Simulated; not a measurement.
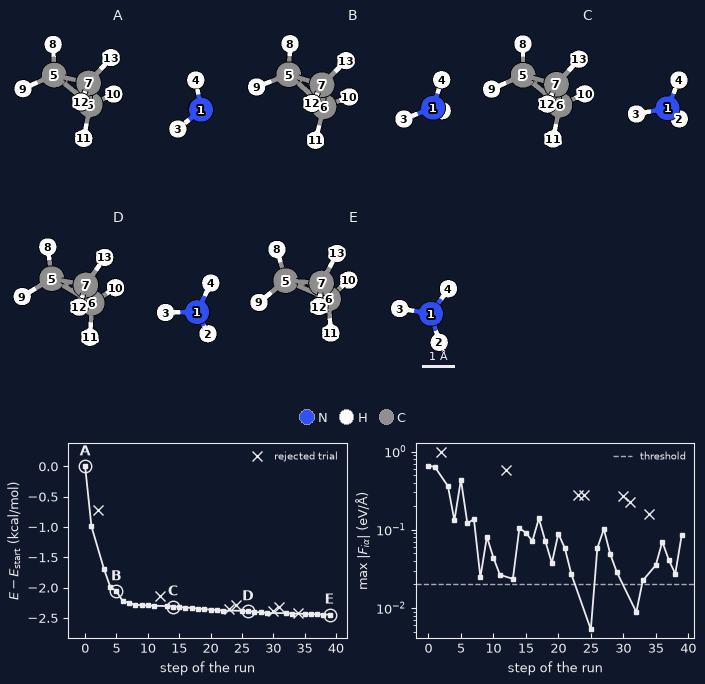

Frames of a relaxation of C$_{3}$H$_{9}$N, marked on the history of the run. The picture is a ball-and-stick view, seen from a free direction.

The run prepares the start of a later molecular dynamics calculation, from a guessed geometry.

Theory: RKS r2SCAN/6-31G.

Input
```yaml
crystal:
  periodic: [false, false, false]
  atoms:
    - { symbol: "N", position_ang: [0.1304, -0.0481, -2.8124] }
    - { symbol: H, position_ang: [-0.6959, -0.5993, -2.6156] }
    - { symbol: H, position_ang: [0.8693, -0.3835, -2.2062] }
    - { symbol: H, position_ang: [-0.07, 0.908, -2.5449] }
    - { symbol: C, position_ang: [-0.3283, 0.1464, 1.9281] }
    - { symbol: C, position_ang: [-0.2297, -0.7112, 0.7055] }
    - { symbol: C, position_ang: [0.4815, 0.6052, 0.7561] }
    - { symbol: H, position_ang: [-1.2644, 0.6439, 2.131] }
    - { symbol: H, position_ang: [0.1943, -0.1701, 2.8178] }
    - { symbol: H, position_ang: [-1.102, -0.8007, 0.0753] }
    - { symbol: H, position_ang: [0.3584, -1.6151, 0.7598] }
    - { symbol: H, position_ang: [1.5574, 0.6043, 0.8456] }
    - { symbol: H, position_ang: [0.0989, 1.4203, 0.16] }
basis:
  gaussian: { orbitals: "6-31G" }
hamiltonian:
  xc: r2scan
relax:
  f_tol: 0.02
  max_steps: 40
scf:
  lower_state_search: "off"
```

Command:
```bash
dft run input.yaml --threads 1 --pin off --max-ram 2048MiB --backend cpu --events-out ev --progress --plain --runs-dir out
```

Question: What happens along the run?

Answer: The relaxation stopped without meeting its thresholds, so the last structure isn't shown to be converged. It used up its limit of 40 steps. The atom that moves furthest after the best rigid fit is H2 (1.22 Å). By element the largest moves are H 1.22 Å, C 0.27 Å, N 0.17 Å. Among the contacts that change: C5–C6 1.497 → 1.515 Å, C5–H8 1.079 → 1.086 Å, N1–H2 1.013 → 1.008 Å. Among the angles between lasting bonds that change: H2–N1–H3 107.4° → 115.9°, H2–N1–H4 107.5° → 115.6°. Over 32 accepted moves (39 points after the start) the energy falls by 2.44 kcal/mol. The largest force component goes from 0.66 to 0.087 eV/Å. The line search rejected the trial steps at points 2, 12, 23, 24, 30, 31, 34 of the run, counted from 0. The forces were under the threshold at step 25 (counted from 0), but the run went on from there. From step 0 to 5: H3 moves most (0.45 Å), energy −2.06 kcal/mol. From step 5 to 14: H2 moves most (0.28 Å), energy −0.25 kcal/mol. From step 14 to 26: H2 moves most (0.46 Å), energy −0.08 kcal/mol. From step 26 to 39: H2 moves most (0.42 Å), energy −0.05 kcal/mol.

```csv
step,"E − E(0), kcal/mol","largest force component, eV/Å",note
0,0.00,0.6612,
1,-0.99,0.6335,
2,-0.71,0.9971,rejected
3,-1.69,0.3619,
4,-1.98,0.1314,
5,-2.06,0.4378,
6,-2.22,0.1203,
7,-2.25,0.1371,
8,-2.28,0.0247,
9,-2.29,0.0814,
10,-2.29,0.0441,
12,-2.13,0.5785,rejected
13,-2.30,0.0236,
15,-2.32,0.0916,
16,-2.33,0.0716,
18,-2.34,0.0712,
19,-2.35,0.0376,
21,-2.37,0.0581,
22,-2.38,0.0271,
24,-2.29,0.2819,rejected
25,-2.38,0.0053,
27,-2.40,0.1022,
28,-2.41,0.0486,
30,-2.38,0.2735,rejected
31,-2.32,0.2275,rejected
33,-2.43,0.0225,
34,-2.42,0.1607,rejected
36,-2.43,0.0706,
37,-2.44,0.0411,
39,-2.44,0.0869,
```

Limits of the set-up: the start holds two separate molecules, 2.7 Å apart at their closest, whose relative position is a soft coordinate and is computed without a dispersion correction.

Run time: the r2SCAN/6-31G relaxation behind this (13 atoms in its input) lasted 1.7 min of wall time on one thread (processor not recorded). The program was a development build.
